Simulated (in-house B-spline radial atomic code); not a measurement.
The Pu⁴¹⁺ ion; electrons: [Kr] 4d10 4f6 5g1 (open shells shared over both j by 2j + 1). Theory: Dirac-Hartree-Fock, average of configuration, Fermi nucleus, basis-set limit (computed with an in-house B-spline radial code).

```
Z = 94
electrons = 53.0
configuration = [Kr] 4d10 4f6 5g1
hamiltonian = dirac
method = hf
spin_polarised = False
nucleus = fermi
rms_radius = 5.8948
mass_number = 244
atomic_mass = 244.064204401
speed_of_light = 137.035999084
```

Wanted: the large and small radial components of the 4f7/2 spinor.

The spinor has κ = −4: the large component has l = 3 and 0 radial nodes, the small one has l = 4. The small component carries 0.31 % of the norm; ⟨r⟩ = 0.303 bohr and the eigenvalue is −1951 eV.

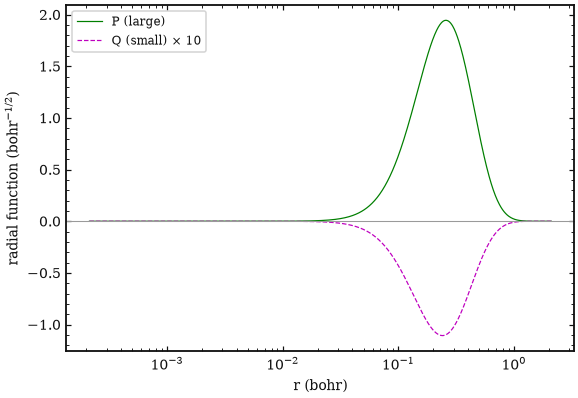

Time and hardware: the calculation behind this took 0.87 s of wall time on one thread (processor not recorded).
